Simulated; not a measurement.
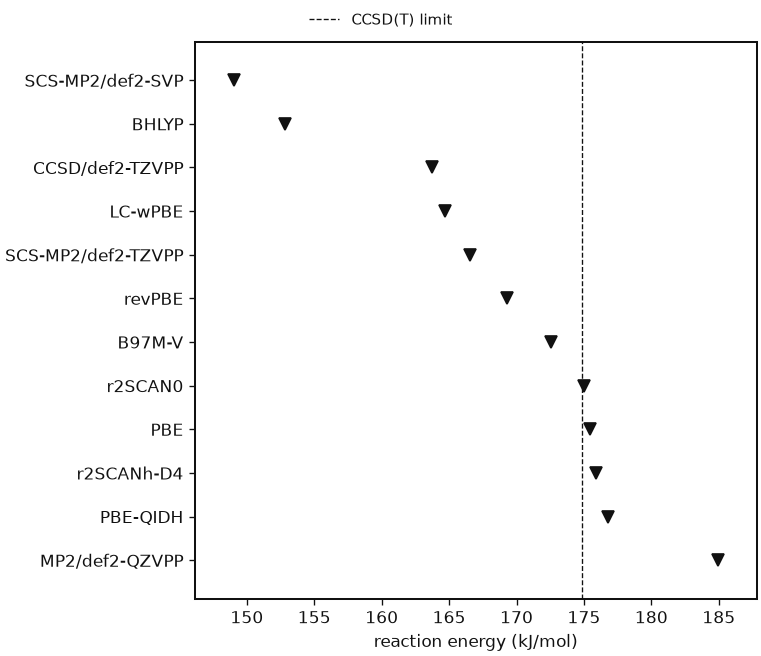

Electronic reaction energy of C₂H₇BSi (BC1C[SiH2]1) + H₂O (O) → C₂H₆OSi (OC1C[SiH2]1) + BH₃ (B) (SMILES in brackets) at several levels (functionals in def2-TZVPP unless a basis is named), isolated molecules at PBE0-D4 triple-zeta geometries, minima by their frequencies, no zero-point or thermal terms. The line is frozen-core CCSD(T) at the basis limit (MP2 extrapolated from triple and quadruple zeta, plus CCSD(T) less MP2 in a smaller set). PBE-QIDH holds a correlation term that converges slowly with the basis, so part of the distance to the limit is basis error. No dispersion term is added to BHLYP, LC-wPBE, revPBE, r2SCAN0, PBE and PBE-QIDH. The distance of SCS-MP2/def2-SVP, CCSD/def2-TZVPP, SCS-MP2/def2-TZVPP and MP2/def2-QZVPP to the limit includes basis error. The limit lies 5.1 kJ/mol from CCSD(T)/def2-TZVPP, so the line itself is uncertain by a part of that.

> What range do the values span, the line included?

From 149.0 kJ/mol (SCS-MP2/def2-SVP) to 184.9 kJ/mol (MP2/def2-QZVPP).

> Which level comes closest to the line (CCSD(T) limit), and which misses most?

Closest r2SCAN0 (175.0 kJ/mol), against 174.9 kJ/mol; farthest SCS-MP2/def2-SVP (149.0 kJ/mol).
